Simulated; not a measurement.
**LiPd3: a trial structure relaxed**

Aim: relax LiPd3 from this start, A15 type (Pm-3n, No. 223), and see where it ends.

Method: DFT PBE, scalar-relativistic, plane waves, PAW.

### 1 The structure to begin with

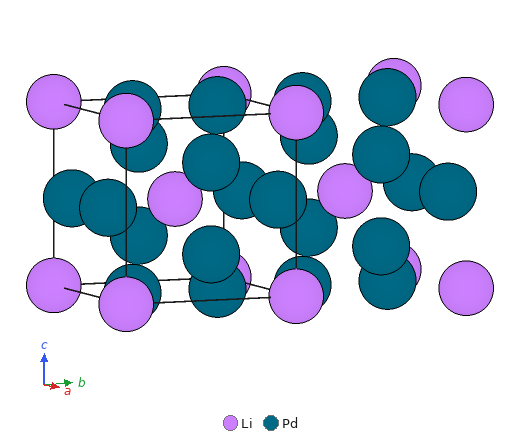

Start, viewed slightly off an axis; lithium purple, palladium blue. 1×2×1 cells are drawn. Atoms on the faces are drawn again on the opposite ones.

Structure file:

```xyz
8
Lattice="4.8813 0.0000 0.0000 0.0000 4.8813 0.0000 0.0000 0.0000 4.8813" Properties=species:S:1:pos:R:3 pbc="T T T"
Li    0.0000    0.0000    0.0000
Li    2.4407    2.4407    2.4407
Pd    0.0000    2.4407    1.2203
Pd    0.0000    2.4407    3.6610
Pd    1.2203    0.0000    2.4407
Pd    3.6610    0.0000    2.4407
Pd    2.4407    3.6610    0.0000
Pd    2.4407    1.2203    0.0000
```

This is candidate A: A15 type (Pm-3n, No. 223).

### 2 A first look at the start (candidate A)

File input.yaml:

```yaml
crystal:
  lattice:
    - [4.8813079054, 0.0, 0.0]
    - [0.0, 4.8813079054, 0.0]
    - [0.0, 0.0, 4.8813079054]
  atoms:
    - { symbol: Li, position: [0.0, 0.0, 0.0] }
    - { symbol: Li, position: [0.5, 0.5, 0.5] }
    - { symbol: Pd, position: [0.0, 0.5, 0.25] }
    - { symbol: Pd, position: [0.0, 0.5, 0.75] }
    - { symbol: Pd, position: [0.25, 0.0, 0.5] }
    - { symbol: Pd, position: [0.75, 0.0, 0.5] }
    - { symbol: Pd, position: [0.5, 0.75, 0.0] }
    - { symbol: Pd, position: [0.5, 0.25, 0.0] }
basis:
  ecutwfc: 420
kpoints:
  mp_grid: { grid: [4, 4, 4] }
hamiltonian:
  xc: pbe
scf:
  occupations: { method: gaussian, width: 0.1 }
  lower_state_search: "off"
output:
  forces: true
  stress: true
  eigenvalues: true
```

Command:

```console
$ dft run input.yaml --threads 1 --pin off --max-ram 2560MiB --backend cpu --events-out ev --progress --plain --runs-dir out
```

The program printed, shortened:

```text
[...]
SCF converged after 7 iterations
Free energy (F): -42246.932090 eV
[...]
E sigma→0 (E₀):  -42246.920540 eV
Entropy (-TS):   -0.023101 eV (-2.888 meV/atom)
Fermi energy:    15.419970 eV
[...]
--- Forces (eV/Å), atoms counted from 1 ---
  atom   1  Li     0.00000000    -0.00000000     0.00000000
  atom   2  Li     0.00000000    -0.00000000     0.00000000
  atom   3  Pd    -0.00000000    -0.00000000     0.00000000
  atom   4  Pd    -0.00000000    -0.00000000    -0.00000000
  atom   5  Pd    -0.00000000     0.00000000     0.00000000
  atom   6  Pd    -0.00000000    -0.00000000     0.00000000
  atom   7  Pd    -0.00000000     0.00000000     0.00000000
  atom   8  Pd     0.00000000     0.00000000    -0.00000000
[...]
--- Stress (GPa, compression-positive) ---
        6.259172       0.000000      -0.000000
       -0.000000       6.259172      -0.000000
        0.000000       0.000000       6.259172
  P = ⅓ Tr σ = 6.2592 GPa (62.592 kbar)
--- Band table (eV; the first three rows and the last of 10) ---
[...]
```

It took 3.6 s on 1 thread of Arm Neoverse V2, shared host; peak memory 0.37 GiB.

Read-out: pressure 6.3 GPa, largest force 0.00 eV/Å, gap on this mesh none (metal). Stress or forces are large, so a loose relaxation on a coarse mesh comes first.

### 3 A loose first relaxation (candidate A)

input.yaml, as its differences from that of step 2:

```diff
@@ -27 +27,6 @@
   eigenvalues: true
+relax:
+  adjacent_minimum: "off"
+  f_tol: 0.04
+  max_steps: 70
+  cell: { stress_tol: 0.4 }
```

Command:

```console
$ dft run input.yaml --threads 1 --pin off --max-ram 2560MiB --backend cpu --events-out ev --progress --plain --runs-dir out
```

The program printed:

```text
Warning: RAYON_NUM_THREADS=1 ignored (pool sized by the plan → 1); use --threads N
Engine: dft, aarch64-unknown-linux-gnu
Pseudopotentials: kind: paw
Pseudopotential: Li, paw, valence charge 3, recommended cutoff 420 eV (normal), Li.paw
Pseudopotential: Pd, paw, valence charge 18, recommended cutoff 420 eV (normal), Pd.paw
Functional definition: PBE
  parameter kappa = 0.804
  parameter beta = 0.06672455060314922
  exchange = pbe_x(kappa = kappa, mu = beta*pi^2/3)
  correlation = pbe_c(beta = beta)
Crystal: 8 atoms, lattice volume = 116.308 Å³
Basis set: ecut = 420 eV, 2301 PW (Γ), exchange–correlation on 72×72×72 points (8 copies of the dense FFT grid, shifted against one another)
Bands: 69, of which v1, the nominal top of the filled ones, is band 57 counted from 1 (56 counted from 0)
Symmetry: 48 space group operations
Space group: Pm-3n (ITA 223), of the structure as read, at distance tolerance 4.9e-5 Å
k-points: 10 of 64
Non-local potential: Li, projectors of the file, l = 0: 3, l = 1: 2, l = 2: 1
Non-local potential: Pd, projectors of the file, l = 0: 2, l = 1: 2, l = 2: 2, l = 3: 1
PAW form: soft (Blöchl's): semilocal exchange-correlation on the pseudo side does not see the compensation charge
PAW one-centre angular grid: Li, 110 points (default); XC on 64 Gauss nodes
PAW one-centre angular grid: Pd, 590 points (default); XC on 64 Gauss nodes
Initial density: superposition of atomic densities (neutral atoms: chi_scale 0, normalization atom), corrected by the library's trained network
Initial wavefunctions: pseudopotential atomic-orbital guess
Functional: x = pbe(κ = 0.804, μ = 0.2195149727645171), c = pbe(β = 0.06672455060314922)
SCF iter   1: F=—  HF=-42246.939724 eV  |F-HF|=—  |Δ(HF+E_count)|=         —  Δρ=1.05e-2  dr2=3.63e-2  ethr=1.77e-3  ⟨swp⟩=5.8  Hψ=2565  notcnv=0  defer=8
preconditioner: auto → Resta (q_TF=auto, 2.719 Å⁻¹)  ε∞=13.2  [insulator: Δε(μ)=0.183 eV  Ē_g=7.749 eV  σ=0.100 eV  W_gap=0.66  n_scr=32 (ndim 8)  ℏωp=27.1 eV  f_vac=0.000  D(μ)=4.49/eV (n_scr^D=32)  ε∞_Penn≈13.2]
SCF iter   2: F=—  HF=-42246.933510 eV  |F-HF|=—  |Δ(HF+E_count)|=   6.21e-3  Δρ=5.27e-3  dr2=7.13e-3  ethr=3.19e-5  ⟨swp⟩=1.0  Hψ=800  notcnv=0  defer=13
SCF iter   3: F=—  HF=-42246.932146 eV  |F-HF|=—  |Δ(HF+E_count)|=   1.36e-3  Δρ=6.56e-4  dr2=2.50e-4  ethr=6.26e-6  ⟨swp⟩=1.0  Hψ=646  notcnv=0  defer=13
SCF iter   4: F=—  HF=-42246.932118 eV  |F-HF|=—  |Δ(HF+E_count)|=   2.80e-5  Δρ=1.49e-4  dr2=2.76e-5  ethr=2.19e-7  ⟨swp⟩=2.5  Hψ=876  notcnv=0  defer=13
SCF iter   5: F=—  HF=-42246.932091 eV  |F-HF|=—  |Δ(HF+E_count)|=   2.69e-5  Δρ=2.95e-5  dr2=1.69e-6  ethr=2.42e-8  ⟨swp⟩=2.0  Hψ=814  notcnv=0  defer=13
SCF iter   6: F=—  HF=-42246.932090 eV  |F-HF|=—  |Δ(HF+E_count)|=   3.73e-7  Δρ=8.21e-6  dr2=1.07e-7  ethr=1.48e-9  ⟨swp⟩=2.0  Hψ=854  notcnv=0  defer=13
SCF iter   7: F=-42246.932090 eV  HF=-42246.932090 eV  |F-HF|=1.40e-9  |Δ(HF+E_count)|=   1.34e-8  Δρ=1.62e-6  dr2=3.78e-9  ethr=8.77e-11  ⟨swp⟩=7.8  Hψ=2492  notcnv=0
SCF 1 converged in 7 iterations: F = -42246.932090 eV  dr2 = 3.78e-9
relax step   1: F+E_penalty+E_count = -42246.93209048 eV  Δ(F+E_penalty+E_count) = +0.000e0 eV  max|allowed force component| = 1.500e-17 eV/Å  Δτ_max = 0.0000 Å  P = +6.259 GPa  Ω = 116.308 Å³  (7 SCF iters, dr2 threshold 1.00e-7 eV, accepted)
Crystal: 8 atoms, lattice volume = 125.192 Å³
Basis set: ecut = 420 eV, 2469 PW (Γ), exchange–correlation on 72×72×72 points (8 copies of the dense FFT grid, shifted against one another)
Initial density: handed on by an earlier stage of this run
Initial wavefunctions: those handed on with the density
iter 1 solved again at ethr=1.43e-4 eV; its pass at ethr=3.10e-3 eV (dr2=1.63e-1 eV) is discarded
SCF iter   1: F=—  HF=-42247.061395 eV  |F-HF|=—  |Δ(HF+E_count)|=         —  Δρ=8.97e-3  dr2=1.64e-1  ethr=1.43e-4  ⟨swp⟩=1.2  Hψ=3324  notcnv=0
preconditioner: auto → Resta (q_TF=auto, 2.686 Å⁻¹)  ε∞=13.8  [insulator: Δε(μ)=0.204 eV  Ē_g=7.307 eV  σ=0.100 eV  W_gap=0.61  n_scr=32 (ndim 8)  ℏωp=26.1 eV  f_vac=0.000  D(μ)=4.77/eV (n_scr^D=32)  ε∞_Penn≈13.8]
SCF iter   2: F=—  HF=-42247.034404 eV  |F-HF|=—  |Δ(HF+E_count)|=   2.70e-2  Δρ=5.02e-3  dr2=5.48e-2  ethr=1.43e-4  ⟨swp⟩=1.0  Hψ=690  notcnv=0
SCF iter   3: F=—  HF=-42247.020687 eV  |F-HF|=—  |Δ(HF+E_count)|=   1.37e-2  Δρ=1.15e-3  dr2=4.00e-3  ethr=4.81e-5  ⟨swp⟩=2.0  Hψ=798  notcnv=0
SCF iter   4: F=—  HF=-42247.019696 eV  |F-HF|=—  |Δ(HF+E_count)|=   9.91e-4  Δρ=4.20e-4  dr2=2.91e-4  ethr=3.51e-6  ⟨swp⟩=2.0  Hψ=937  notcnv=0
SCF iter   5: F=—  HF=-42247.019695 eV  |F-HF|=—  |Δ(HF+E_count)|=   6.12e-7  Δρ=8.94e-5  dr2=7.44e-6  ethr=2.55e-7  ⟨swp⟩=2.3  Hψ=942  notcnv=0
SCF iter   6: F=-42247.019698 eV  HF=-42247.019698 eV  |F-HF|=9.08e-8  |Δ(HF+E_count)|=   2.70e-6  Δρ=1.99e-5  dr2=4.44e-7  ethr=7.02e-10  ⟨swp⟩=7.1  Hψ=2835  notcnv=0
SCF 2 converged in 6 iterations: F = -42247.019698 eV  dr2 = 4.44e-7
relax step   2: F+E_penalty+E_count = -42247.01969762 eV  Δ(F+E_penalty+E_count) = -8.761e-2 eV  max|allowed force component| = 3.451e-17 eV/Å  Δτ_max = 0.0000 Å  P = -2.343 GPa  Ω = 125.192 Å³  energy of the carried Pulay correction = -3.069e-3 eV  (6 SCF iters, dr2 threshold 8.00e-7 eV, accepted)
Crystal: 8 atoms, lattice volume = 122.641 Å³
Basis set: ecut = 420 eV, 2373 PW (Γ), exchange–correlation on 72×72×72 points (8 copies of the dense FFT grid, shifted against one another)
iter 1 solved again at ethr=1.24e-5 eV; its pass at ethr=3.10e-3 eV (dr2=1.42e-2 eV) is discarded
SCF iter   1: F=—  HF=-42247.044859 eV  |F-HF|=—  |Δ(HF+E_count)|=         —  Δρ=2.57e-3  dr2=1.29e-2  ethr=1.24e-5  ⟨swp⟩=1.6  Hψ=2899  notcnv=0
preconditioner: auto → Resta (q_TF=auto, 2.695 Å⁻¹)  ε∞=13.9  [insulator: Δε(μ)=0.154 eV  Ē_g=7.350 eV  σ=0.100 eV  W_gap=0.59  n_scr=32 (ndim 8)  ℏωp=26.4 eV  f_vac=0.000  D(μ)=4.82/eV (n_scr^D=32)  ε∞_Penn≈13.9]
SCF iter   2: F=—  HF=-42247.042700 eV  |F-HF|=—  |Δ(HF+E_count)|=   2.16e-3  Δρ=1.41e-3  dr2=4.13e-3  ethr=1.13e-5  ⟨swp⟩=1.0  Hψ=690  notcnv=0
SCF iter   3: F=—  HF=-42247.041677 eV  |F-HF|=—  |Δ(HF+E_count)|=   1.02e-3  Δρ=3.33e-4  dr2=3.21e-4  ethr=3.62e-6  ⟨swp⟩=2.0  Hψ=774  notcnv=0
SCF iter   4: F=—  HF=-42247.041620 eV  |F-HF|=—  |Δ(HF+E_count)|=   5.74e-5  Δρ=1.18e-4  dr2=2.29e-5  ethr=2.82e-7  ⟨swp⟩=2.0  Hψ=925  notcnv=0
iter 5 did not close the SCF: its close was put off for the readings that it lacked (scf_convergence_deferred on its scf_iter line)
SCF iter   5: F=-42247.041615 eV  HF=-42247.041615 eV  |F-HF|=1.55e-7  |Δ(HF+E_count)|=   4.76e-6  Δρ=2.57e-5  dr2=5.59e-7  ethr=2.01e-8  ⟨swp⟩=2.2  Hψ=932  notcnv=0
SCF iter   6: F=-42247.041615 eV  HF=-42247.041615 eV  |F-HF|=4.96e-9  |Δ(HF+E_count)|=   2.32e-7  Δρ=5.32e-6  dr2=2.96e-8  ethr=4.91e-10  ⟨swp⟩=3.3  Hψ=2386  notcnv=0
SCF 3 converged in 6 iterations: F = -42247.041615 eV  dr2 = 2.96e-8
relax step   3: F+E_penalty+E_count = -42247.04161503 eV  Δ(F+E_penalty+E_count) = -2.192e-2 eV  max|allowed force component| = 4.120e-17 eV/Å  Δτ_max = 0.0000 Å  P = -0.256 GPa  Ω = 122.641 Å³  energy of the carried Pulay correction = -2.211e-3 eV  (6 SCF iters, dr2 threshold 8.00e-7 eV, accepted)
Initial wavefunctions: pseudopotential atomic-orbital guess (no wavefunctions were taken with the density)
iter 1 solved again at ethr=2.51e-8 eV; its pass at ethr=3.10e-3 eV (dr2=2.86e-5 eV) is discarded
SCF iter   1: F=—  HF=-42247.042423 eV  |F-HF|=—  |Δ(HF+E_count)|=         —  Δρ=4.09e-4  dr2=5.99e-6  ethr=2.51e-8  ⟨swp⟩=3.0  Hψ=4132  notcnv=0
preconditioner: auto → Resta (q_TF=auto, 2.695 Å⁻¹)  ε∞=13.8  [insulator: Δε(μ)=0.165 eV  Ē_g=7.370 eV  σ=0.100 eV  W_gap=0.60  n_scr=32 (ndim 8)  ℏωp=26.4 eV  f_vac=0.000  D(μ)=4.73/eV (n_scr^D=32)  ε∞_Penn≈13.8]
SCF iter   2: F=—  HF=-42247.043120 eV  |F-HF|=—  |Δ(HF+E_count)|=   6.97e-4  Δρ=2.08e-4  dr2=1.52e-6  ethr=5.26e-9  ⟨swp⟩=2.9  Hψ=1035  notcnv=0
SCF iter   3: F=—  HF=-42247.043356 eV  |F-HF|=—  |Δ(HF+E_count)|=   2.36e-4  Δρ=1.09e-5  dr2=1.15e-8  ethr=1.34e-9  ⟨swp⟩=2.5  Hψ=1071  notcnv=0
iter 4 did not close the SCF: its close was put off for the readings that it lacked (scf_convergence_deferred on its scf_iter line)
SCF iter   4: F=-42247.043356 eV  HF=-42247.043356 eV  |F-HF|=1.48e-9  |Δ(HF+E_count)|=   5.81e-7  Δρ=9.51e-7  dr2=8.39e-10  ethr=1.01e-11  ⟨swp⟩=2.1  Hψ=999  notcnv=0
iter 5 did not close the SCF: its close was put off for the readings that it lacked (scf_convergence_deferred on its scf_iter line)
SCF iter   5: F=-42247.043356 eV  HF=-42247.043356 eV  |F-HF|=5.09e-11  |Δ(HF+E_count)|=   1.62e-9  Δρ=2.55e-7  dr2=1.55e-10  ethr=1.00e-12  ⟨swp⟩=2.1  Hψ=1182  notcnv=0
SCF iter   6: F=-42247.043356 eV  HF=-42247.043356 eV  |F-HF|=1.46e-11  |Δ(HF+E_count)|=    0.00e0  Δρ=7.55e-8  dr2=1.18e-11  ethr=1.00e-12  ⟨swp⟩=2.4  Hψ=1638  notcnv=0
SCF 4 converged in 6 iterations: F = -42247.043356 eV  dr2 = 1.18e-11
relax step   4: F+E_penalty+E_count = -42247.04335612 eV  Δ(F+E_penalty+E_count) = -1.741e-3 eV  max|allowed force component| = 3.556e-17 eV/Å  Δτ_max = 0.0000 Å  P = -0.279 GPa  Ω = 122.641 Å³  stress off target by 2.79e-1 GPa  SCF on the basis re-selected at this cell (its energy is not comparable with the rows above)  (6 SCF iters)
basis re-selected at this cell: Δ(F+E_penalty+E_count) = -1.741e-3 eV, ΔP = -0.023 GPa vs the last step (what re-selecting the basis moved, of the pressure what is left beyond the Pulay correction that the steps carried, after the strain that the cell walked since its last selection, with what the two solves' SCF thresholds leave and, on support functions, any second-order correction that the steps lacked; it is no measure of the basis error at this ecutwfc). This SCF's stress stands 2.79e-1 GPa from its target on what of the cell is left free (relax.cell.stress_tol is 4.00e-1 GPa) and its largest allowed force component is 3.56e-17 eV/Å (relax.f_tol is 4.00e-2 eV/Å): within both
SCF converged after 6 iterations
Free energy (F): -42247.043356 eV
Harris-Foulkes:  -42247.043356 eV  (|F-HF|=1.46e-11)
Internal energy: -42247.019704 eV  (E = F + TS)
E sigma→0 (E₀):  -42247.031530 eV
Entropy (-TS):   -0.023652 eV (-2.956 meV/atom)
Fermi energy:    14.330513 eV
--- Per-component energies (eV) ---
  E_band       = -1475.451153
  E_kinetic    = 3131.089882
  E_local      = -13530.054936  (includes V_loc(G=0)·N_el)
  E_nonlocal   = 1241.199749
  E_hartree    = 5492.871143
  E_xc         = -1031.348214
  E_vxc        = -1294.145142  (∫ρ·V_xc dr)
  E_paw        = -22548.017602  (= ΣΔE_a)
  E_vpaw       = -2009.283983  (= ΣTr[D̂ρ^β])
  E_aug_tail   = 0.001187  (compensation charges beyond the density's cutoff)
  E_ewald      = -15002.760913
  E_smearing   = -0.023652  (= −TS)
  E_closure    = 0.000000  (closes the sum)
  Σ components = -42247.043356   (vs F -42247.043356, Δ=0.00e0)
--- Forces (eV/Å), atoms counted from 1 ---
  atom   1  Li     0.00000000     0.00000000     0.00000000
  atom   2  Li     0.00000000     0.00000000    -0.00000000
  atom   3  Pd    -0.00000000     0.00000000    -0.00000000
  atom   4  Pd     0.00000000    -0.00000000     0.00000000
  atom   5  Pd     0.00000000     0.00000000     0.00000000
  atom   6  Pd     0.00000000    -0.00000000    -0.00000000
  atom   7  Pd    -0.00000000     0.00000000     0.00000000
  atom   8  Pd     0.00000000    -0.00000000    -0.00000000
  max |Σ_I F_I| component: 1.39e-17 eV/Å
--- Stress (GPa, compression-positive) ---
       -0.279134      -0.000000      -0.000000
       -0.000000      -0.279134       0.000000
       -0.000000       0.000000      -0.279134
  P = ⅓ Tr σ = -0.2791 GPa (-2.791 kbar)
--- Band table (eV; the first three rows and the last of 10) ---
  k-point 0: bands = ["-69.4688", "-69.4557", "-69.4557", "-69.3908", "-69.3908", "-69.3908", "-35.6453", "-35.6453", "-35.6080", "-35.1727", "-35.1727", "-35.1727", "-35.0840", "-35.0840", "-35.0840", "-35.0759", "-35.0759", "-35.0759", "-35.0505", "-35.0505", "-35.0505", "-35.0162", "-35.0162", "-35.0162", "-30.5927", "-30.5919", "8.3150", "9.6792", "9.6792", "10.1187", "10.1377", "10.1377", "10.1377", "10.9672", "10.9672", "10.9672", "11.1871", "11.3244", "11.9245", "11.9245", "11.9245", "12.0303", "12.0303", "12.7132", "12.7132", "12.7132", "13.2672", "13.2672", "13.2672", "13.7396", "13.7396", "13.9896", "13.9896", "13.9896", "13.9974", "13.9974", "13.9974", "16.5159", "16.5159", "16.8118", "16.8118", "16.8118", "19.8928", "22.2654", "22.2654", "22.2654", "22.4004", "22.4004", "23.0101"]
  k-point 1: bands = ["-69.4653", "-69.4571", "-69.4479", "-69.4009", "-69.3908", "-69.3908", "-35.6423", "-35.6280", "-35.5415", "-35.1698", "-35.1698", "-35.1589", "-35.1136", "-35.0934", "-35.0934", "-35.0915", "-35.0722", "-35.0648", "-35.0648", "-35.0548", "-35.0548", "-35.0543", "-35.0166", "-35.0166", "-30.5924", "-30.5919", "8.6784", "9.6120", "9.9347", "10.1279", "10.2830", "10.2830", "10.4187", "10.7308", "11.1323", "11.1323", "11.4445", "11.4986", "11.5787", "11.5787", "11.7196", "11.8931", "12.2721", "12.3458", "12.7352", "12.7352", "13.1146", "13.2670", "13.2670", "13.5079", "13.5670", "13.9657", "13.9657", "14.1031", "14.1390", "14.1499", "14.1499", "14.4578", "16.5788", "16.7576", "16.7576", "18.0063", "20.6169", "20.6263", "20.6263", "20.9262", "21.4147", "23.4801", "23.9477"]
  k-point 2: bands = ["-69.4606", "-69.4606", "-69.4250", "-69.4250", "-69.3908", "-69.3908", "-35.6346", "-35.6346", "-35.3289", "-35.3289", "-35.1669", "-35.1669", "-35.1265", "-35.1265", "-35.0962", "-35.0962", "-35.0654", "-35.0654", "-35.0632", "-35.0632", "-35.0538", "-35.0538", "-35.0170", "-35.0170", "-30.5920", "-30.5920", "9.3404", "9.3404", "10.1981", "10.1981", "10.4701", "10.4701", "10.6128", "10.6128", "11.1485", "11.1485", "11.6287", "11.6287", "11.6905", "11.6905", "11.7128", "11.7128", "12.3162", "12.3162", "12.3649", "12.3649", "12.8735", "12.8735", "13.2528", "13.2528", "13.3964", "13.3964", "13.9515", "13.9515", "14.1884", "14.1884", "14.5765", "14.5765", "16.5809", "16.5809", "17.2286", "17.2286", "19.7848", "19.7848", "20.3416", "20.3416", "24.4503", "24.4503", "24.6257"]
  k-point 9: bands = ["-69.4256", "-69.4256", "-69.4256", "-69.4256", "-69.4256", "-69.4256", "-35.3321", "-35.3321", "-35.3321", "-35.3321", "-35.3321", "-35.3321", "-35.1474", "-35.1474", "-35.0927", "-35.0927", "-35.0927", "-35.0927", "-35.0927", "-35.0927", "-35.0701", "-35.0701", "-35.0701", "-35.0701", "-30.5914", "-30.5914", "11.0405", "11.0405", "11.0405", "11.0405", "11.0405", "11.0405", "11.3984", "11.3984", "11.3984", "11.3984", "11.3984", "11.3984", "11.5113", "11.5113", "12.0656", "12.0656", "12.0656", "12.0656", "12.0656", "12.0656", "12.0866", "12.0866", "12.0866", "12.0866", "13.3574", "13.3574", "13.3574", "13.3574", "13.3574", "13.3574", "15.1784", "15.1784", "15.1784", "15.1784", "15.1784", "15.1784", "16.6563", "16.6563", "26.2166", "26.2166", "26.2166", "26.2166", "26.2166"]
--- Relaxed structure (3 steps of the walk, 3 accepted, 1 SCFs on fresh bases) ---
  F+E_penalty+E_count = -42247.04335612 eV   max|allowed force component| = 3.556e-17 eV/Å   (the final SCF, on the basis selected at the relaxed cell)
  cell:  # Å, volume = 122.6407 Å³
    - [4.968342857391182, -1.1555579666323415e-33, 8.9876730738071e-34]
    - [-6.4197664812907865e-34, 4.968342857391184, 1.925929944387236e-34]
    - [8.9876730738071e-34, 2.5679065925163143e-34, 4.968342857391182]
  atoms:
    - { symbol: Li, position: [1.7532970062017595e-35, 6.293310378455174e-37, -3.339307547751726e-36] }
    - { symbol: Li, position: [0.5, 0.5, 0.5] }
    - { symbol: Pd, position: [-1.8236151170630707e-35, 0.5, 0.25] }
    - { symbol: Pd, position: [-1.8236151170630718e-35, 0.5, 0.7500000000000001] }
    - { symbol: Pd, position: [0.25, 1.2959081983390348e-35, 0.5] }
    - { symbol: Pd, position: [0.7500000000000001, -3.9647855384267595e-35, 0.5] }
    - { symbol: Pd, position: [0.5, 0.75, -4.1612909441213804e-36] }
    - { symbol: Pd, position: [0.5, 0.25, -1.6953407550124253e-36] }
```

Wall time 18 s (1 thread of Arm Neoverse V2, shared host); peak memory 0.39 GiB.

The steps of the relaxation:

```
step  energy from step 1 (eV/cell)  largest force component (eV/Å)  pressure (GPa)  volume (Å³)
   1                        0.0000                          0.0000            6.26       116.31
   2                       -0.0876                          0.0000           -2.34       125.19
   3                       -0.1095                          0.0000           -0.26       122.64
   4                       -0.1113                          0.0000           -0.28       122.64
```

Step 1 is the start. Step 4 repeats the geometry before it on a plane-wave basis chosen anew for that cell, so its energy need not be comparable with the rows above.

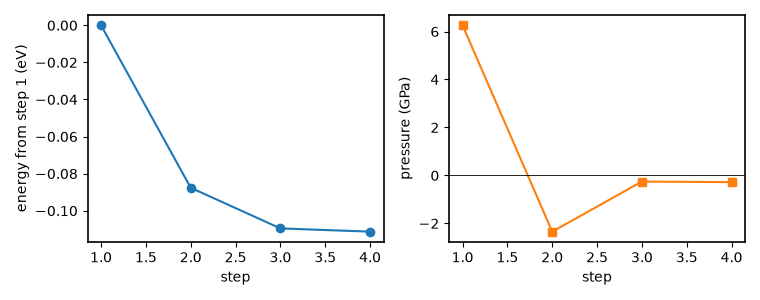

Energy and pressure along the relaxation.

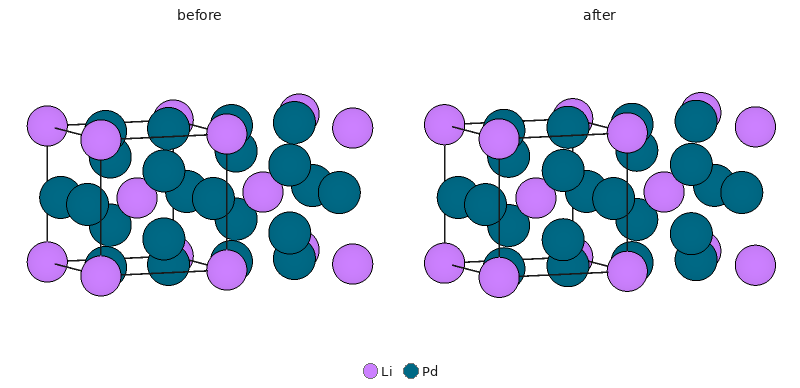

The structure before (left) and after (right) the relaxation, drawn at the same scale.

|  | before | after | change |
| --- | --- | --- | --- |
| a (Å) | 4.881 | 4.968 | +1.8 % |
| b (Å) | 4.881 | 4.968 | +1.8 % |
| c (Å) | 4.881 | 4.968 | +1.8 % |
| volume (Å³/atom) | 14.54 | 15.33 | +5.4 % |
| shortest distance (Å) | 2.441 | 2.484 | +1.8 % |
| space group (0.01 Å) | Pm-3n | Pm-3n | same |

Forces and stress were held to the start's 48 operations: a distortion of lower symmetry was not tested.

[end of part 1 of 3]
